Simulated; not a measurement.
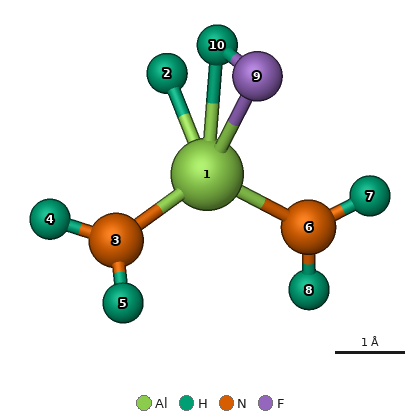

*The starting structure (ball-and-stick view, seen at a tilt; atoms are numbered from 1 in the order of the input). Sticks mark near contacts.*

Bond lengths as drawn: Al–F 1.99 Å, Al–H 1.69 to 1.95 Å, Al–N 1.78 Å, F–H 1.02 Å and H–N 1.01 Å.

Molecular dynamics, with input and output: AlN₂H₆F (part 1 of 5)

AlN₂H₆F, computed with RKS PBE0/6-31G*.

It belongs to a series of runs on one base structure; here: dynamics from the highest image of the converged band. Figures and captions count atoms from 1; the log counts them from 0 in places.

Input file:
```yaml
crystal:
  periodic: [false, false, false]
  atoms:
    - { symbol: Al, position_ang: [0.021582, 0.168915, -0.089486] }
    - { symbol: H, position_ang: [0.189086, -0.453084, 1.467755] }
    - { symbol: "N", position_ang: [1.565688, 0.072763, -0.965444] }
    - { symbol: H, position_ang: [2.419547, -0.291205, -0.567959] }
    - { symbol: H, position_ang: [1.722067, 0.396564, -1.909025] }
    - { symbol: "N", position_ang: [-1.537403, 0.186104, -0.949594] }
    - { symbol: H, position_ang: [-2.407353, 0.537227, -0.57653] }
    - { symbol: H, position_ang: [-1.70034, -0.302087, -1.818286] }
    - { symbol: F, position_ang: [-0.15446, 1.706223, 1.164826] }
    - { symbol: H, position_ang: [0.018588, 0.876781, 1.725741] }
basis:
  gaussian: { orbitals: "6-31G*" }
hamiltonian:
  xc: pbe0
md:
  timestep: 0.5
  n_steps: 200
  ensemble: nve
  temperature: 100.0
  initial_velocities: maxwell_boltzmann
  seed: 9188
```

Run on 1 thread of Intel Xeon (Granite Rapids), 32 GiB of memory available, shared host.

Launched with:
```bash
dft run input.yaml --threads 1 --pin off --max-ram 2048MiB --backend cpu --events-out ev --progress --plain --runs-dir out
```

Log:
```
Engine: dft, x86_64-unknown-linux-gnu
Functional definition: PBE0
  parameter a = 0.25
  parameter kappa = 0.804
  parameter beta = 0.06672455060314922
  exchange = (1 - a)*pbe_x(kappa = kappa, mu = beta*pi^2/3) + a*exact_x
  correlation = pbe_c(beta = beta)
828 factors; integrals over basis functions are off by at most 4.0e-4 eV
mean field evaluation 1: about -12371.8167 eV, gradient 7.7e1 eV
mean field evaluation 2: about -12357.9369 eV, gradient 1.1e2 eV
mean field evaluation 4: about -12383.1532 eV, gradient 4.0e0 eV
mean field evaluation 8: about -12383.1923 eV, gradient 2.8e-2 eV
mean field -12383.19225916 eV, -455.0739218948 hartree, gradient 6.4e-5 eV, S^2 0.000000; 0 other end points of the search recorded, 0 dependent functions left out
the calculation of the forces begins
reference -12383.19229415 eV, -455.0739231808 hartree; 21, 21 occupied and 55, 55 virtual orbitals, 828 factors
md step     0: t =     0.00 fs  T =   100.0 K  F+E_penalty+E_count = -12383.19225916 eV  E_kin = 0.103408 eV  conserved = -12383.08885116 eV  (23 SCF iters)
these checks for a lower state are left out or cut short: starts, cluster_reference, orbital_swaps, neighbouring_geometries, increment
828 factors; integrals over basis functions are off by at most 4.0e-4 eV
mean field evaluation 16: about -12383.1728 eV, gradient 1.7e-3 eV
mean field -12383.18859521 eV, -455.0737872473 hartree, gradient 5.6e-6 eV, S^2 0.000000; 0 other end points of the search recorded, 0 dependent functions left out
the calculation of the forces begins
reference -12383.18863021 eV, -455.0737885334 hartree; 21, 21 occupied and 55, 55 virtual orbitals, 828 factors
md step     1: t =     0.50 fs  T =    96.5 K  F+E_penalty+E_count = -12383.18859521 eV  E_kin = 0.099793 eV  conserved = -12383.08880267 eV  (29 SCF iters)
[... from here on the SCF iterations and repeated set-up lines of each step are left out, up to the last step ...]
md step     2: t =     1.00 fs  T =    87.0 K  F+E_penalty+E_count = -12383.17855834 eV  E_kin = 0.089953 eV  conserved = -12383.08860516 eV  (28 SCF iters)
md step     3: t =     1.50 fs  T =    74.5 K  F+E_penalty+E_count = -12383.16533962 eV  E_kin = 0.077005 eV  conserved = -12383.08833502 eV  (29 SCF iters)
md step     4: t =     2.00 fs  T =    63.0 K  F+E_penalty+E_count = -12383.15320622 eV  E_kin = 0.065096 eV  conserved = -12383.08811049 eV  (23 SCF iters)
md step     5: t =     2.50 fs  T =    55.7 K  F+E_penalty+E_count = -12383.14567805 eV  E_kin = 0.057647 eV  conserved = -12383.08803070 eV  (22 SCF iters)
md step     6: t =     3.00 fs  T =    54.1 K  F+E_penalty+E_count = -12383.14401588 eV  E_kin = 0.055896 eV  conserved = -12383.08812019 eV  (22 SCF iters)
md step     7: t =     3.50 fs  T =    56.6 K  F+E_penalty+E_count = -12383.14684792 eV  E_kin = 0.058529 eV  conserved = -12383.08831890 eV  (22 SCF iters)
md step     8: t =     4.00 fs  T =    60.5 K  F+E_penalty+E_count = -12383.15108407 eV  E_kin = 0.062562 eV  conserved = -12383.08852254 eV  (23 SCF iters)
md step     9: t =     4.50 fs  T =    62.7 K  F+E_penalty+E_count = -12383.15351852 eV  E_kin = 0.064878 eV  conserved = -12383.08864008 eV  (22 SCF iters)
md step    10: t =     5.00 fs  T =    61.5 K  F+E_penalty+E_count = -12383.15225052 eV  E_kin = 0.063619 eV  conserved = -12383.08863190 eV  (29 SCF iters)
md step    11: t =     5.50 fs  T =    56.9 K  F+E_penalty+E_count = -12383.14732152 eV  E_kin = 0.058805 eV  conserved = -12383.08851691 eV  (28 SCF iters)
md step    12: t =     6.00 fs  T =    50.4 K  F+E_penalty+E_count = -12383.14044494 eV  E_kin = 0.052090 eV  conserved = -12383.08835458 eV  (23 SCF iters)
md step    13: t =     6.50 fs  T =    44.4 K  F+E_penalty+E_count = -12383.13409271 eV  E_kin = 0.045877 eV  conserved = -12383.08821606 eV  (23 SCF iters)
md step    14: t =     7.00 fs  T =    40.8 K  F+E_penalty+E_count = -12383.13038643 eV  E_kin = 0.042230 eV  conserved = -12383.08815613 eV  (23 SCF iters)
md step    15: t =     7.50 fs  T =    40.7 K  F+E_penalty+E_count = -12383.13023948 eV  E_kin = 0.042046 eV  conserved = -12383.08819342 eV  (22 SCF iters)
md step    16: t =     8.00 fs  T =    43.3 K  F+E_penalty+E_count = -12383.13306242 eV  E_kin = 0.044757 eV  conserved = -12383.08830571 eV  (23 SCF iters)
md step    17: t =     8.50 fs  T =    47.1 K  F+E_penalty+E_count = -12383.13711617 eV  E_kin = 0.048678 eV  conserved = -12383.08843848 eV  (23 SCF iters)
md step    18: t =     9.00 fs  T =    50.1 K  F+E_penalty+E_count = -12383.14036021 eV  E_kin = 0.051832 eV  conserved = -12383.08852811 eV  (25 SCF iters)
md step    19: t =     9.50 fs  T =    51.2 K  F+E_penalty+E_count = -12383.14143681 eV  E_kin = 0.052906 eV  conserved = -12383.08853071 eV  (22 SCF iters)
md step    20: t =    10.00 fs  T =    50.2 K  F+E_penalty+E_count = -12383.14033770 eV  E_kin = 0.051890 eV  conserved = -12383.08844754 eV  (22 SCF iters)
md step    21: t =    10.50 fs  T =    48.4 K  F+E_penalty+E_count = -12383.13836495 eV  E_kin = 0.050032 eV  conserved = -12383.08833247 eV  (23 SCF iters)
md step    22: t =    11.00 fs  T =    47.4 K  F+E_penalty+E_count = -12383.13729651 eV  E_kin = 0.049030 eV  conserved = -12383.08826619 eV  (23 SCF iters)
md step    23: t =    11.50 fs  T =    48.2 K  F+E_penalty+E_count = -12383.13816189 eV  E_kin = 0.049857 eV  conserved = -12383.08830479 eV  (23 SCF iters)
md step    24: t =    12.00 fs  T =    50.3 K  F+E_penalty+E_count = -12383.14040798 eV  E_kin = 0.051973 eV  conserved = -12383.08843518 eV  (28 SCF iters)
md step    25: t =    12.50 fs  T =    51.8 K  F+E_penalty+E_count = -12383.14210165 eV  E_kin = 0.053524 eV  conserved = -12383.08857779 eV  (29 SCF iters)
md step    26: t =    13.00 fs  T =    50.8 K  F+E_penalty+E_count = -12383.14112382 eV  E_kin = 0.052486 eV  conserved = -12383.08863790 eV  (29 SCF iters)
md step    27: t =    13.50 fs  T =    46.4 K  F+E_penalty+E_count = -12383.13659416 eV  E_kin = 0.048027 eV  conserved = -12383.08856724 eV  (29 SCF iters)
md step    28: t =    14.00 fs  T =    39.9 K  F+E_penalty+E_count = -12383.12960860 eV  E_kin = 0.041216 eV  conserved = -12383.08839215 eV  (23 SCF iters)
md step    29: t =    14.50 fs  T =    33.5 K  F+E_penalty+E_count = -12383.12285416 eV  E_kin = 0.034659 eV  conserved = -12383.08819513 eV  (23 SCF iters)
md step    30: t =    15.00 fs  T =    30.3 K  F+E_penalty+E_count = -12383.11936490 eV  E_kin = 0.031298 eV  conserved = -12383.08806678 eV  (23 SCF iters)
md step    31: t =    15.50 fs  T =    32.0 K  F+E_penalty+E_count = -12383.12113215 eV  E_kin = 0.033071 eV  conserved = -12383.08806111 eV  (22 SCF iters)
md step    32: t =    16.00 fs  T =    38.8 K  F+E_penalty+E_count = -12383.12825234 eV  E_kin = 0.040075 eV  conserved = -12383.08817733 eV  (23 SCF iters)
md step    33: t =    16.50 fs  T =    48.9 K  F+E_penalty+E_count = -12383.13891154 eV  E_kin = 0.050542 eV  conserved = -12383.08836988 eV  (23 SCF iters)
md step    34: t =    17.00 fs  T =    59.5 K  F+E_penalty+E_count = -12383.15008142 eV  E_kin = 0.061511 eV  conserved = -12383.08857090 eV  (23 SCF iters)
md step    35: t =    17.50 fs  T =    67.6 K  F+E_penalty+E_count = -12383.15858788 eV  E_kin = 0.069876 eV  conserved = -12383.08871215 eV  (28 SCF iters)
md step    36: t =    18.00 fs  T =    71.0 K  F+E_penalty+E_count = -12383.16220474 eV  E_kin = 0.073463 eV  conserved = -12383.08874167 eV  (28 SCF iters)
md step    37: t =    18.50 fs  T =    69.5 K  F+E_penalty+E_count = -12383.16048103 eV  E_kin = 0.071841 eV  conserved = -12383.08864026 eV  (29 SCF iters)
md step    38: t =    19.00 fs  T =    64.4 K  F+E_penalty+E_count = -12383.15502715 eV  E_kin = 0.066590 eV  conserved = -12383.08843670 eV  (22 SCF iters)
md step    39: t =    19.50 fs  T =    58.8 K  F+E_penalty+E_count = -12383.14903467 eV  E_kin = 0.060825 eV  conserved = -12383.08820990 eV  (25 SCF iters)
md step    40: t =    20.00 fs  T =    56.1 K  F+E_penalty+E_count = -12383.14602787 eV  E_kin = 0.057965 eV  conserved = -12383.08806336 eV  (23 SCF iters)
md step    41: t =    20.50 fs  T =    58.2 K  F+E_penalty+E_count = -12383.14826532 eV  E_kin = 0.060191 eV  conserved = -12383.08807451 eV  (23 SCF iters)
md step    42: t =    21.00 fs  T =    65.1 K  F+E_penalty+E_count = -12383.15556429 eV  E_kin = 0.067315 eV  conserved = -12383.08824913 eV  (23 SCF iters)
md step    43: t =    21.50 fs  T =    74.2 K  F+E_penalty+E_count = -12383.16522679 eV  E_kin = 0.076711 eV  conserved = -12383.08851529 eV  (29 SCF iters)
md step    44: t =    22.00 fs  T =    81.6 K  F+E_penalty+E_count = -12383.17315374 eV  E_kin = 0.084393 eV  conserved = -12383.08876080 eV  (28 SCF iters)
md step    45: t =    22.50 fs  T =    83.8 K  F+E_penalty+E_count = -12383.17558988 eV  E_kin = 0.086706 eV  conserved = -12383.08888381 eV  (28 SCF iters)
md step    46: t =    23.00 fs  T =    79.2 K  F+E_penalty+E_count = -12383.17072224 eV  E_kin = 0.081894 eV  conserved = -12383.08882804 eV  (29 SCF iters)
md step    47: t =    23.50 fs  T =    68.6 K  F+E_penalty+E_count = -12383.15955252 eV  E_kin = 0.070951 eV  conserved = -12383.08860121 eV  (29 SCF iters)
md step    48: t =    24.00 fs  T =    55.6 K  F+E_penalty+E_count = -12383.14574145 eV  E_kin = 0.057461 eV  conserved = -12383.08828055 eV  (29 SCF iters)
md step    49: t =    24.50 fs  T =    44.8 K  F+E_penalty+E_count = -12383.13435777 eV  E_kin = 0.046360 eV  conserved = -12383.08799754 eV  (22 SCF iters)
md step    50: t =    25.00 fs  T =    40.5 K  F+E_penalty+E_count = -12383.12981733 eV  E_kin = 0.041931 eV  conserved = -12383.08788655 eV  (21 SCF iters)
md step    51: t =    25.50 fs  T =    44.3 K  F+E_penalty+E_count = -12383.13383154 eV  E_kin = 0.045822 eV  conserved = -12383.08800997 eV  (21 SCF iters)
md step    52: t =    26.00 fs  T =    54.3 K  F+E_penalty+E_count = -12383.14448212 eV  E_kin = 0.056169 eV  conserved = -12383.08831290 eV  (22 SCF iters)
md step    53: t =    26.50 fs  T =    66.2 K  F+E_penalty+E_count = -12383.15707037 eV  E_kin = 0.068419 eV  conserved = -12383.08865110 eV  (23 SCF iters)
md step    54: t =    27.00 fs  T =    74.9 K  F+E_penalty+E_count = -12383.16632558 eV  E_kin = 0.077455 eV  conserved = -12383.08887108 eV  (28 SCF iters)
md step    55: t =    27.50 fs  T =    77.3 K  F+E_penalty+E_count = -12383.16877594 eV  E_kin = 0.079891 eV  conserved = -12383.08888498 eV  (28 SCF iters)
md step    56: t =    28.00 fs  T =    72.9 K  F+E_penalty+E_count = -12383.16413378 eV  E_kin = 0.075432 eV  conserved = -12383.08870171 eV  (28 SCF iters)
md step    57: t =    28.50 fs  T =    64.6 K  F+E_penalty+E_count = -12383.15517547 eV  E_kin = 0.066759 eV  conserved = -12383.08841604 eV  (29 SCF iters)
md step    58: t =    29.00 fs  T =    56.2 K  F+E_penalty+E_count = -12383.14628378 eV  E_kin = 0.058121 eV  conserved = -12383.08816289 eV  (23 SCF iters)
md step    59: t =    29.50 fs  T =    51.6 K  F+E_penalty+E_count = -12383.14136575 eV  E_kin = 0.053313 eV  conserved = -12383.08805265 eV  (24 SCF iters)
md step    60: t =    30.00 fs  T =    52.2 K  F+E_penalty+E_count = -12383.14214006 eV  E_kin = 0.054021 eV  conserved = -12383.08811893 eV  (21 SCF iters)
md step    61: t =    30.50 fs  T =    57.3 K  F+E_penalty+E_count = -12383.14759315 eV  E_kin = 0.059282 eV  conserved = -12383.08831139 eV  (22 SCF iters)
md step    62: t =    31.00 fs  T =    64.0 K  F+E_penalty+E_count = -12383.15472696 eV  E_kin = 0.066191 eV  conserved = -12383.08853551 eV  (23 SCF iters)
md step    63: t =    31.50 fs  T =    69.0 K  F+E_penalty+E_count = -12383.16001428 eV  E_kin = 0.071309 eV  conserved = -12383.08870495 eV  (28 SCF iters)
md step    64: t =    32.00 fs  T =    69.6 K  F+E_penalty+E_count = -12383.16076838 eV  E_kin = 0.071997 eV  conserved = -12383.08877097 eV  (28 SCF iters)
md step    65: t =    32.50 fs  T =    65.0 K  F+E_penalty+E_count = -12383.15595602 eV  E_kin = 0.067235 eV  conserved = -12383.08872141 eV  (29 SCF iters)
md step    66: t =    33.00 fs  T =    55.9 K  F+E_penalty+E_count = -12383.14641970 eV  E_kin = 0.057850 eV  conserved = -12383.08857009 eV  (29 SCF iters)
md step    67: t =    33.50 fs  T =    44.8 K  F+E_penalty+E_count = -12383.13464216 eV  E_kin = 0.046287 eV  conserved = -12383.08835475 eV  (29 SCF iters)
md step    68: t =    34.00 fs  T =    34.8 K  F+E_penalty+E_count = -12383.12408944 eV  E_kin = 0.035945 eV  conserved = -12383.08814442 eV  (23 SCF iters)
md step    69: t =    34.50 fs  T =    29.1 K  F+E_penalty+E_count = -12383.11808243 eV  E_kin = 0.030053 eV  conserved = -12383.08802993 eV  (22 SCF iters)
md step    70: t =    35.00 fs  T =    29.3 K  F+E_penalty+E_count = -12383.11839117 eV  E_kin = 0.030311 eV  conserved = -12383.08808061 eV  (22 SCF iters)
md step    71: t =    35.50 fs  T =    34.7 K  F+E_penalty+E_count = -12383.12421916 eV  E_kin = 0.035932 eV  conserved = -12383.08828681 eV  (22 SCF iters)
md step    72: t =    36.00 fs  T =    42.4 K  F+E_penalty+E_count = -12383.13239877 eV  E_kin = 0.043854 eV  conserved = -12383.08854494 eV  (22 SCF iters)
md step    73: t =    36.50 fs  T =    48.6 K  F+E_penalty+E_count = -12383.13897702 eV  E_kin = 0.050262 eV  conserved = -12383.08871497 eV  (28 SCF iters)
md step    74: t =    37.00 fs  T =    50.9 K  F+E_penalty+E_count = -12383.14132217 eV  E_kin = 0.052610 eV  conserved = -12383.08871258 eV  (29 SCF iters)
md step    75: t =    37.50 fs  T =    49.2 K  F+E_penalty+E_count = -12383.13939987 eV  E_kin = 0.050839 eV  conserved = -12383.08856103 eV  (29 SCF iters)
md step    76: t =    38.00 fs  T =    45.5 K  F+E_penalty+E_count = -12383.13544511 eV  E_kin = 0.047079 eV  conserved = -12383.08836603 eV  (29 SCF iters)
md step    77: t =    38.50 fs  T =    42.7 K  F+E_penalty+E_count = -12383.13238920 eV  E_kin = 0.044150 eV  conserved = -12383.08823876 eV  (22 SCF iters)
md step    78: t =    39.00 fs  T =    42.5 K  F+E_penalty+E_count = -12383.13218280 eV  E_kin = 0.043956 eV  conserved = -12383.08822642 eV  (25 SCF iters)
md step    79: t =    39.50 fs  T =    45.2 K  F+E_penalty+E_count = -12383.13504572 eV  E_kin = 0.046745 eV  conserved = -12383.08830073 eV  (22 SCF iters)
md step    80: t =    40.00 fs  T =    49.8 K  F+E_penalty+E_count = -12383.13984614 eV  E_kin = 0.051447 eV  conserved = -12383.08839952 eV  (22 SCF iters)
md step    81: t =    40.50 fs  T =    54.7 K  F+E_penalty+E_count = -12383.14502278 eV  E_kin = 0.056546 eV  conserved = -12383.08847638 eV  (23 SCF iters)
md step    82: t =    41.00 fs  T =    58.8 K  F+E_penalty+E_count = -12383.14930973 eV  E_kin = 0.060788 eV  conserved = -12383.08852161 eV  (22 SCF iters)
md step    83: t =    41.50 fs  T =    61.3 K  F+E_penalty+E_count = -12383.15193773 eV  E_kin = 0.063390 eV  conserved = -12383.08854819 eV  (29 SCF iters)
md step    84: t =    42.00 fs  T =    61.8 K  F+E_penalty+E_count = -12383.15249460 eV  E_kin = 0.063931 eV  conserved = -12383.08856310 eV  (28 SCF iters)
md step    85: t =    42.50 fs  T =    60.2 K  F+E_penalty+E_count = -12383.15083978 eV  E_kin = 0.062287 eV  conserved = -12383.08855272 eV  (28 SCF iters)
md step    86: t =    43.00 fs  T =    56.9 K  F+E_penalty+E_count = -12383.14729572 eV  E_kin = 0.058803 eV  conserved = -12383.08849262 eV  (27 SCF iters)
md step    87: t =    43.50 fs  T =    52.8 K  F+E_penalty+E_count = -12383.14296107 eV  E_kin = 0.054581 eV  conserved = -12383.08838044 eV  (29 SCF iters)
md step    88: t =    44.00 fs  T =    49.7 K  F+E_penalty+E_count = -12383.13967536 eV  E_kin = 0.051412 eV  conserved = -12383.08826288 eV  (23 SCF iters)
md step    89: t =    44.50 fs  T =    49.4 K  F+E_penalty+E_count = -12383.13927928 eV  E_kin = 0.051061 eV  conserved = -12383.08821803 eV  (23 SCF iters)
md step    90: t =    45.00 fs  T =    52.4 K  F+E_penalty+E_count = -12383.14246516 eV  E_kin = 0.054175 eV  conserved = -12383.08829006 eV  (23 SCF iters)
md step    91: t =    45.50 fs  T =    57.8 K  F+E_penalty+E_count = -12383.14815804 eV  E_kin = 0.059720 eV  conserved = -12383.08843757 eV  (22 SCF iters)
md step    92: t =    46.00 fs  T =    63.4 K  F+E_penalty+E_count = -12383.15413568 eV  E_kin = 0.065574 eV  conserved = -12383.08856184 eV  (30 SCF iters)
md step    93: t =    46.50 fs  T =    67.6 K  F+E_penalty+E_count = -12383.15846851 eV  E_kin = 0.069875 eV  conserved = -12383.08859332 eV  (29 SCF iters)
md step    94: t =    47.00 fs  T =    69.6 K  F+E_penalty+E_count = -12383.16055647 eV  E_kin = 0.072013 eV  conserved = -12383.08854325 eV  (29 SCF iters)
md step    95: t =    47.50 fs  T =    70.1 K  F+E_penalty+E_count = -12383.16101136 eV  E_kin = 0.072537 eV  conserved = -12383.08847471 eV  (29 SCF iters)
md step    96: t =    48.00 fs  T =    70.0 K  F+E_penalty+E_count = -12383.16077394 eV  E_kin = 0.072338 eV  conserved = -12383.08843611 eV  (29 SCF iters)
md step    97: t =    48.50 fs  T =    69.6 K  F+E_penalty+E_count = -12383.16040097 eV  E_kin = 0.071972 eV  conserved = -12383.08842873 eV  (23 SCF iters)
md step    98: t =    49.00 fs  T =    69.2 K  F+E_penalty+E_count = -12383.16001322 eV  E_kin = 0.071587 eV  conserved = -12383.08842585 eV  (26 SCF iters)
md step    99: t =    49.50 fs  T =    68.9 K  F+E_penalty+E_count = -12383.15965790 eV  E_kin = 0.071248 eV  conserved = -12383.08841036 eV  (22 SCF iters)
md step   100: t =    50.00 fs  T =    68.8 K  F+E_penalty+E_count = -12383.15955137 eV  E_kin = 0.071159 eV  conserved = -12383.08839258 eV  (23 SCF iters)
md step   101: t =    50.50 fs  T =    69.2 K  F+E_penalty+E_count = -12383.15992999 eV  E_kin = 0.071530 eV  conserved = -12383.08840007 eV  (22 SCF iters)
md step   102: t =    51.00 fs  T =    69.8 K  F+E_penalty+E_count = -12383.16065578 eV  E_kin = 0.072204 eV  conserved = -12383.08845139 eV  (23 SCF iters)
md step   103: t =    51.50 fs  T =    70.0 K  F+E_penalty+E_count = -12383.16095978 eV  E_kin = 0.072425 eV  conserved = -12383.08853476 eV  (27 SCF iters)
md step   104: t =    52.00 fs  T =    68.7 K  F+E_penalty+E_count = -12383.15964204 eV  E_kin = 0.071037 eV  conserved = -12383.08860495 eV  (28 SCF iters)
md step   105: t =    52.50 fs  T =    64.9 K  F+E_penalty+E_count = -12383.15575692 eV  E_kin = 0.067150 eV  conserved = -12383.08860677 eV  (28 SCF iters)
md step   106: t =    53.00 fs  T =    58.9 K  F+E_penalty+E_count = -12383.14941914 eV  E_kin = 0.060902 eV  conserved = -12383.08851674 eV  (28 SCF iters)
md step   107: t =    53.50 fs  T =    52.0 K  F+E_penalty+E_count = -12383.14210971 eV  E_kin = 0.053735 eV  conserved = -12383.08837503 eV  (29 SCF iters)
md step   108: t =    54.00 fs  T =    46.2 K  F+E_penalty+E_count = -12383.13604291 eV  E_kin = 0.047775 eV  conserved = -12383.08826837 eV  (23 SCF iters)
md step   109: t =    54.50 fs  T =    43.1 K  F+E_penalty+E_count = -12383.13287590 eV  E_kin = 0.044613 eV  conserved = -12383.08826243 eV  (23 SCF iters)
md step   110: t =    55.00 fs  T =    42.9 K  F+E_penalty+E_count = -12383.13273990 eV  E_kin = 0.044394 eV  conserved = -12383.08834637 eV  (22 SCF iters)
md step   111: t =    55.50 fs  T =    44.4 K  F+E_penalty+E_count = -12383.13437664 eV  E_kin = 0.045925 eV  conserved = -12383.08845207 eV  (23 SCF iters)
```

Run time: the PBE0/6-31G* dynamics run behind this (10 atoms in its input) needed 5.7 min (wall time) on one thread of Intel Xeon 6975P-C (Granite Rapids). The machine was shared with other jobs. The program was a development build.
